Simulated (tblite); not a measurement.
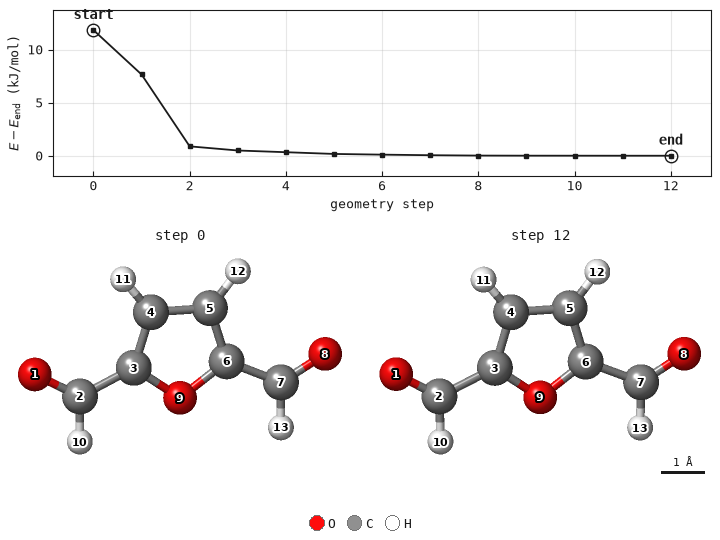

First and last geometry of a relaxation of C$_{6}$H$_{4}$O$_{3}$, with the history of the run. Style: ball-and-stick. Shown at a tilt.

These are results of GFN2-xTB geometry optimisation, gas phase in tblite 0.8.0, not measurements. 

**Read the history and describe the run.**

It converged. The energy falls by 11.8 kJ/mol in 12 geometry steps. O1 moves most after the best rigid fit: 0.034 Å. By element the largest moves are O 0.034 Å, C 0.025 Å, H 0.020 Å. Near-neighbour distances that change, for instance: O1–C2 1.239 → 1.204 Å, C2–C3 1.422 → 1.455 Å, C6–O9 1.377 → 1.346 Å, C3–O9 1.371 → 1.346 Å. Bond angles that change, for instance: O1–C2–H10 119.4° → 122.3°, O8–C7–H13 120.1° → 122.3°, C6–C7–H13 115.2° → 113.2°. Cost: 0.11 s on 1 thread of Arm Neoverse N1, with other jobs on the host.

```json
{"step": "0", "E − E(0), kJ/mol": "0.00"}
{"step": "1", "E − E(0), kJ/mol": "-4.18"}
{"step": "2", "E − E(0), kJ/mol": "-10.95"}
{"step": "3", "E − E(0), kJ/mol": "-11.34"}
{"step": "4", "E − E(0), kJ/mol": "-11.50"}
{"step": "5", "E − E(0), kJ/mol": "-11.67"}
{"step": "6", "E − E(0), kJ/mol": "-11.73"}
{"step": "7", "E − E(0), kJ/mol": "-11.79"}
{"step": "8", "E − E(0), kJ/mol": "-11.82"}
{"step": "9", "E − E(0), kJ/mol": "-11.83"}
{"step": "10", "E − E(0), kJ/mol": "-11.83"}
{"step": "11", "E − E(0), kJ/mol": "-11.83"}
{"step": "12", "E − E(0), kJ/mol": "-11.83"}
```
